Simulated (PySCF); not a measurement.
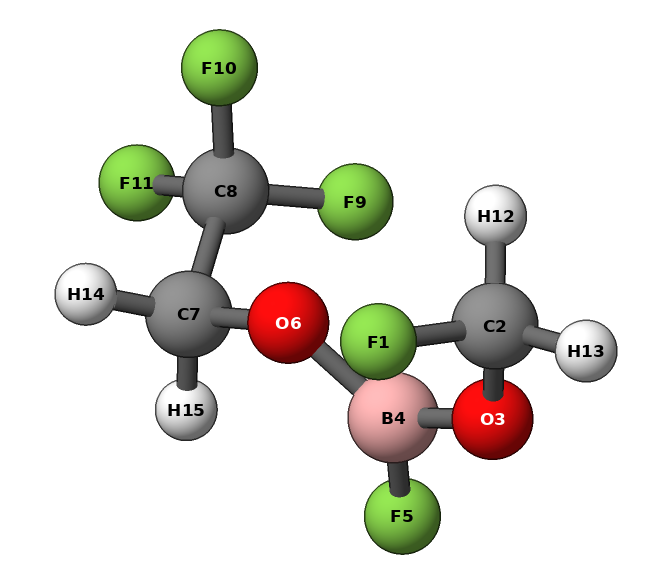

Computed geometry: GFN2-xTB optimisation. No frequency run is at hand to confirm it as a minimum. Method: GIAO PBE0/pcSseg-1 NMR shielding, non-relativistic, gas phase (PySCF 2.14.0). Principal shieldings σ11 ≤ σ22 ≤ σ33, span Ω = σ33 − σ11, skew κ = 3(σiso − σ22)/Ω.

Give the shielding tensors of the C atoms.

```json
{"atom": "C2", "σ11": "62.3", "σ22": "81.3", "σ33": "111.3", "σiso": "85.0", "Ω": "49.1", "κ": "0.22"}
{"atom": "C7", "σ11": "97.0", "σ22": "110.5", "σ33": "150.0", "σiso": "119.1", "Ω": "53.0", "κ": "0.49"}
{"atom": "C8", "σ11": "50.4", "σ22": "54.8", "σ33": "58.7", "σiso": "54.6", "Ω": "8.3", "κ": "−0.06"}
```

Shieldings and span in ppm.

The geometry is semi-empirical. Around B such bond lengths and angles can be off by a tenth of an ångström or more and by several degrees, and values that hang on the shape move with them.

The PBE0/pcSseg-1 NMR shielding run behind this (15 atoms in its input) took 29 s of wall time on one thread (processor not recorded).
